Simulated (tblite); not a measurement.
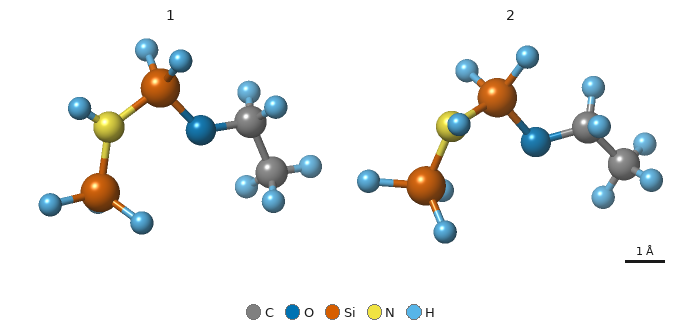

Two geometries of C2H11NOSi2, drawn at one scale. One is the start of a relaxation, the other its converged end. The picture is a ball-and-stick view, seen at a tilt.

The calculation used GFN2-xTB geometry optimisation, gas phase (tblite 0.8.0). 

Question: Which one is relaxed?

Answer: Structure 1 is the relaxed one. Over 149 geometry steps the energy falls by 0.835 eV. The largest move after the best rigid fit is that of an H atom, 1.44 Å. Largest moves by element: H 1.44 Å, O 0.60 Å, Si 0.41 Å, N 0.39 Å, C 0.38 Å. Among the contacts that change: O–Si 1.716 → 1.614 Å, C–H 1.128 → 1.087 Å, N–Si 1.772 → 1.733 Å, N–Si 1.758 → 1.720 Å. Bond angles that change, for instance: C–O–Si 111.2° → 128.2°, Si–N–Si 114.2° → 128.8°, O–Si–N 113.1° → 100.9°. Groups turn about C–C by about 60°, O–Si by about 50°. Cost: 1.8 s on 1 thread of Arm Neoverse N1, with other jobs on the host.
